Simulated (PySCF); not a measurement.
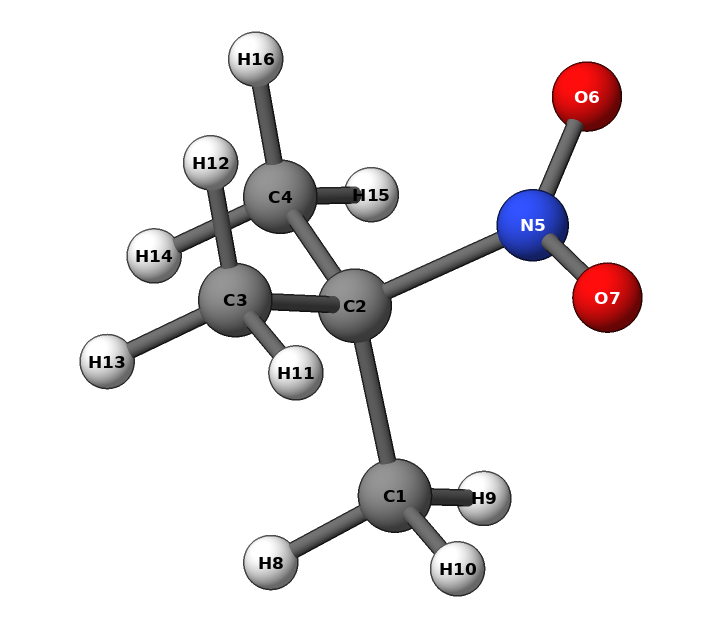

The questions are on Hirshfeld charges. Computed geometry: PBE0-D3(BJ)/def2-SVP optimisation. No frequency run is at hand to confirm it as a minimum. Level of theory: PBE0/pcSseg-1 in acetone (IEF-PCM) (PySCF 2.14.0).

List the Hirshfeld charges.

| atom | value (e) |
| --- | --- |
| C1 | −0.12 |
| C2 | 0.07 |
| C3 | −0.12 |
| C4 | −0.12 |
| N5 | 0.25 |
| O6 | −0.20 |
| O7 | −0.20 |
| H8 | 0.06 |
| H9 | 0.05 |
| H10 | 0.04 |
| H11 | 0.04 |
| H12 | 0.05 |
| H13 | 0.06 |
| H14 | 0.06 |
| H15 | 0.04 |
| H16 | 0.04 |

Run time: the PBE0/pcSseg-1 NMR shielding run behind this (16 atoms in its input) needed 17 s (wall time) on one thread of Intel Xeon Platinum 8559C, with a peak memory of 1 GiB. The host was shared, so the time is rough.
